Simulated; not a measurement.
# Pt(111) / 4 layers Ag(111) / Pt(111): conductance against the span of the density's k-mesh, part 2 of 2

A convergence study of Pt(111) / 4 layers Ag(111) / Pt(111) over the span of the density's k-mesh.

unnamed code; plane-wave DFT, PBE, PAW files; ballistic transport by layer matching (Landauer), zero bias.

So far, junction conductance per cell (G₀): step 4 (rung 3) 0.429; step 5 (k-mesh 12×12×1) 0.420; step 6 (k-mesh 17×17×1) 0.430. Also lead conductance per cell (G₀): step 4 1.74; step 5 1.68; step 6 1.69.

## Step 7: Rung 6

This rung of a ladder sets the span of the density's k-mesh to 60 Å.

The input, input.yaml:

```yaml
crystal:
  lattice:
    - [2.7731313745, 0.0, 0.0]
    - [-1.3865656872, 2.4016022183, 0.0]
    - [0.0, 0.0, 28.3584374045]
  atoms:
    - { symbol: Pt, position: [0.0, 0.0, 0.0399220213] }
    - { symbol: Pt, position: [0.3333333333, 0.6666666667, 0.119766064] }
    - { symbol: Pt, position: [0.6666666667, 0.3333333333, 0.1996101066] }
    - { symbol: Pt, position: [0.0, 0.0, 0.2794541493] }
    - { symbol: Ag, position: [0.3333333333, 0.6666666667, 0.364532128] }
    - { symbol: Ag, position: [0.6666666667, 0.3333333333, 0.4548440427] }
    - { symbol: Ag, position: [0.0, 0.0, 0.5451559573] }
    - { symbol: Ag, position: [0.3333333333, 0.6666666667, 0.635467872] }
    - { symbol: Pt, position: [0.6666666667, 0.3333333333, 0.7205458507] }
    - { symbol: Pt, position: [0.0, 0.0, 0.8003898934] }
    - { symbol: Pt, position: [0.3333333333, 0.6666666667, 0.880233936] }
    - { symbol: Pt, position: [0.6666666667, 0.3333333333, 0.9600779787] }
kpoints:
  mp_grid: { grid: [25, 25, 1] }
hamiltonian:
  xc: pbe
scf:
  occupations: { method: fermi_dirac, width: 0.1 }
output:
  transmission:
    leads: [[0, 1]]
    kmesh: [20, 20]
    e_range: [-0.27, 0.27]
    de: 0.036
```

Run with:

```
> dft run input.yaml --threads 4 --pin off --max-ram 8192MiB --backend cpu --events-out ev --progress --plain --runs-dir out
```

Numbers of over 12 decimals in the logs are rounded to 6 here.

The log of the run:

```text
[...]
Crystal: 12 atoms, lattice volume = 188.866 Å³
Basis set: ecut = 420 eV, 3695 PW (Γ)
Bands: 132, of which v1, the nominal top of the filled ones, is band 110 counted from 1 (109 counted from 0)
Symmetry: 12 space group operations
[...]
k-points: 65 of 625
[...]
--- Transmission ---
  basis      : 61 plane waves across, 45 finite elements along
  points     : 44, standing for a mesh of 20 x 20
[...]
filled         : 11.8 meV over the level at which it is neutral
    channels       : 1.662500e0 a spin
[...]
slowest decay  : 0.1387 /Å at (0.3500, 0.3000)
  junction   : crystal 0 to crystal 0, 0.70 to 26.79 Å
    transmission   : 4.176140e-1 a spin
[...]
resistance     : 1.5062e-3 Ω µm² beyond half of each lead's own
[key lines of the parts left out:]
SCF converged after 9 iterations
Free energy (F): -130546.243928 eV
Fermi energy:    21.164302 eV
```

Elapsed: 43 s, on 4 threads of Arm Neoverse V2, shared host; peak memory 1.4 GiB; 2.5 min of CPU time.

Numbers from this step:

- free energy: -130546.2439 eV
- energy at zero smearing: -130546.0227 eV
- Fermi energy: 21.16 eV
- step of the lead's potential: 3.5 meV
- estimated errors of the lead's conductance: 0, 6, 1.7 % (band edges, k-mesh, distance from neutral)
- lead conductance per cell: 1.697 G₀
- conductance of the junction: 4.97e14 S/m²
- junction conductance per cell: 0.4270 G₀
- estimated errors of the junction's conductance: 0.3, 0, 6.1, 58.9, 0.6 % (energy step, band edges, k-mesh, leads' steps, distance from neutral)
- area resistance that the stack adds (contact term taken off, spin by spin): 1.506 fΩ m²

Per spin. The transmission, zone mean by energy, zero at the Fermi level:

| energy (eV) | transmission, zone mean |
| --- | --- |
| -0.270 | 0.497 |
| -0.234 | 0.489 |
| -0.198 | 0.472 |
| -0.162 | 0.466 |
| -0.126 | 0.463 |
| -0.090 | 0.462 |
| -0.054 | 0.440 |
| -0.018 | 0.425 |
| 0.018 | 0.418 |
| 0.054 | 0.424 |
| 0.090 | 0.421 |
| 0.126 | 0.419 |
| 0.162 | 0.432 |
| 0.198 | 0.459 |
| 0.234 | 0.468 |
| 0.270 | 0.496 |

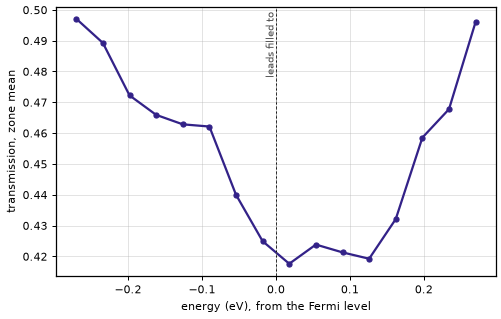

Transmission, zone mean, plotted against energy.

The conductance of the junction is 5.0e14 S/m², 0.81 % under the 5.0e14 S/m² of the last finished run, within the error estimates, leads' steps apart, of 6.3 and 6.1 %. The estimate from the leads' steps, 59 %, is larger still.

## Step 8: All levels side by side

Times are for 4 threads of Arm Neoverse V2, shared host. The runs compared:

| no. | rung (Å) | conductance of the junction (S/m²) | area resistance that the stack adds (contact term taken off, spin by spin) (fΩ m²) | time | memory (GiB) |
| --- | --- | --- | --- | --- | --- |
| 1 | 18 | 4.99e14 | 1.509 | 26 s | 0.80 |
| 2 | 27 | 4.88e14 | 1.536 | 30 s | 0.92 |
| 3 | 40 | 5.01e14 | 1.489 | 34 s | 1.1 |
| 4 | 60 | 4.97e14 | 1.506 | 43 s | 1.4 |

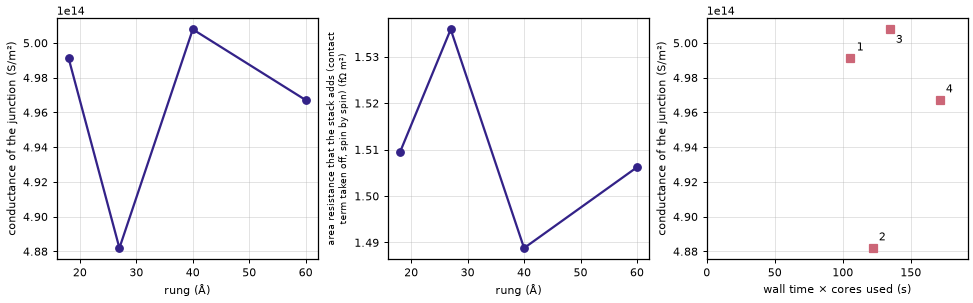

The series as plots; the last panel sets the first result against cost, with the runs numbered as in the table.

The runs together. Table of transmission, zone mean by energy, zero at the Fermi level:

| energy (eV) | 18 | 27 | 40 | 60 |
| --- | --- | --- | --- | --- |
| -0.270 | 0.480 | 0.497 | 0.501 | 0.497 |
| -0.234 | 0.485 | 0.476 | 0.495 | 0.489 |
| -0.198 | 0.476 | 0.472 | 0.475 | 0.472 |
| -0.162 | 0.480 | 0.462 | 0.469 | 0.466 |
| -0.126 | 0.467 | 0.471 | 0.468 | 0.463 |
| -0.090 | 0.449 | 0.451 | 0.464 | 0.462 |
| -0.054 | 0.440 | 0.426 | 0.441 | 0.440 |
| -0.018 | 0.427 | 0.414 | 0.430 | 0.425 |
| 0.018 | 0.420 | 0.412 | 0.422 | 0.418 |
| 0.054 | 0.420 | 0.421 | 0.427 | 0.424 |
| 0.090 | 0.430 | 0.420 | 0.423 | 0.421 |
| 0.126 | 0.435 | 0.424 | 0.421 | 0.419 |
| 0.162 | 0.469 | 0.443 | 0.431 | 0.432 |
| 0.198 | 0.473 | 0.471 | 0.458 | 0.459 |
| 0.234 | 0.514 | 0.528 | 0.465 | 0.468 |
| 0.270 | 0.554 | 0.559 | 0.482 | 0.496 |

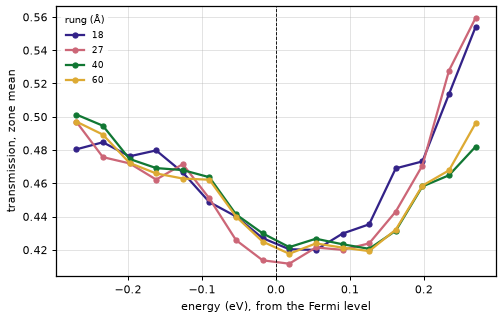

Transmission, zone mean against energy.

## Step 9: Results

```json
{
  "conductance, span of the density's k-mesh 18": "0.4991×10¹⁵ S/m²",
  "conductance, span of the density's k-mesh 27": "0.4882×10¹⁵ S/m²",
  "conductance, span of the density's k-mesh 40": "0.5008×10¹⁵ S/m²",
  "conductance, span of the density's k-mesh 60": "0.4967×10¹⁵ S/m²"
}
```

What this shows: Over the ladder the conductance spans 14 %. Distance from the last rung (60, 43 s): 8: 11 % in 26 s; 12: 12 % in 26 s; 18: 0.49 % in 26 s; 27: 1.7 % in 30 s; 40: 0.82 % in 34 s. From 18 on, every rung lies within 2 % of the last, at 62 % of its time. The area resistance, a difference of two terms and so more sensitive, spans 1.49 to 1.54 fΩ m² over the rungs at advised settings. The last rung is a reference, not a proven limit, and errors from the settings that all rungs share don't show in this ladder. Spin-orbit coupling is left out, which matters for Pt. Among the rungs at advised settings, the program's estimate of the error from the leads' steps alone runs to 1640 %, although the steps are small; only longer leads would test it. Ag(111) is compressed by 4.0 % in plane to fit Pt(111), at its own atomic volume.

[Logs are printed without paths, hosts, clocks, repeated set-up lines and the standing remarks that a program may print on its own settings, such as how far it seeks lower states.]

[Hosts, paths, dates, database ids (printed as entryN), source tags and the programs' standing remarks are cut or masked in the printed files.]
